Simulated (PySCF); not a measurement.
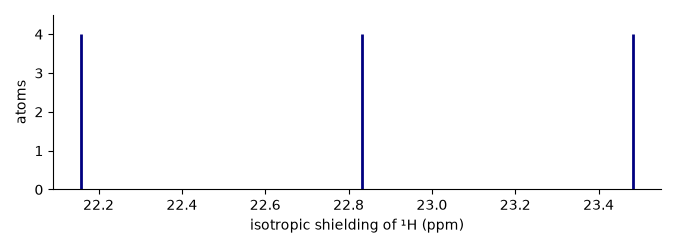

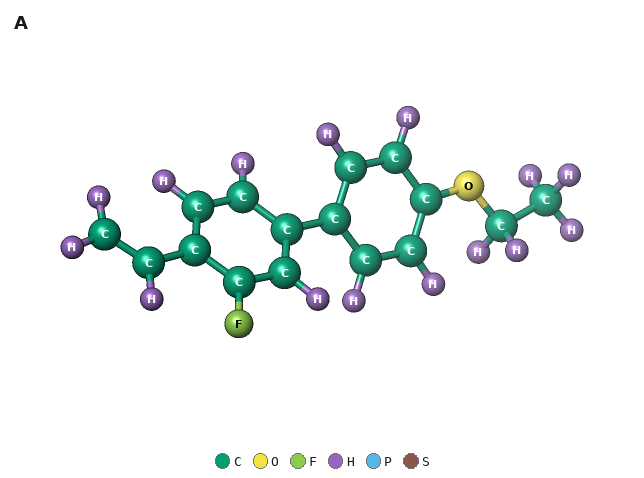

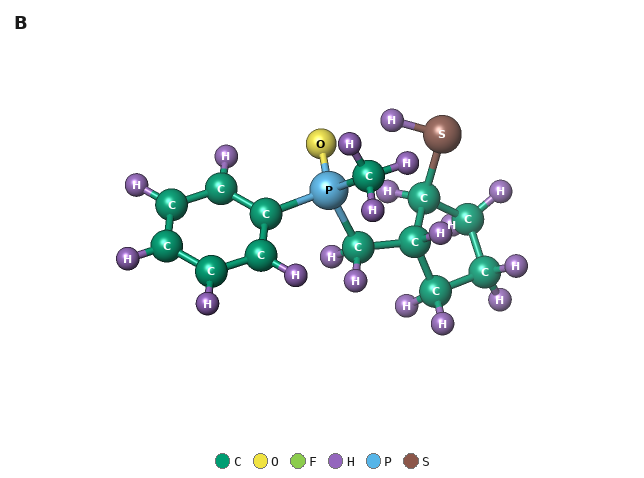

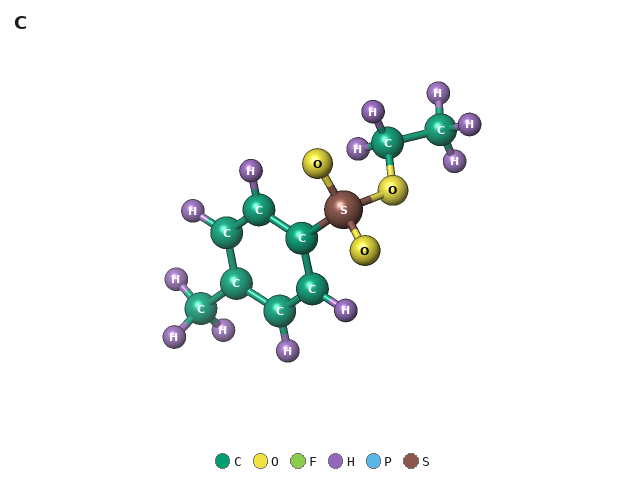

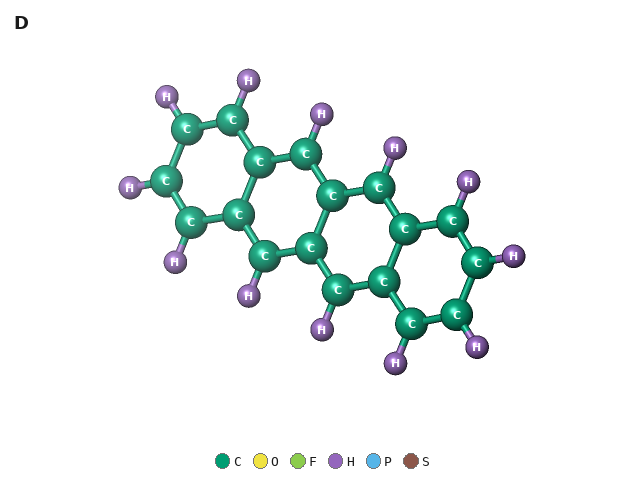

The sticks are computed shieldings of one of the molecules, for one fixed geometry (PBE0-D3(BJ)/def2-SVP) with near-equal lines merged to their mean. Low shielding means a high chemical shift. Method: GIAO PBE0/pcSseg-2 NMR shielding, non-relativistic, gas phase (PySCF 2.14.0).

> Match the spectrum to a structure.

D, `c1ccc2cc3cc4ccccc4cc3cc2c1`. Its 12 H atoms give lines at 22.16 (4 atoms), 22.83 (4 atoms), 23.48 (4 atoms) ppm.

Timing: 4 timed runs behind this (PBE0/pcSseg-2 NMR shielding; inputs of 25 to 35 atoms) took 62 s to 2.2 min of wall time each, on 2 to 4 threads of various AMD EPYC and Arm Neoverse processors. The hosts were shared, so the times are rough.
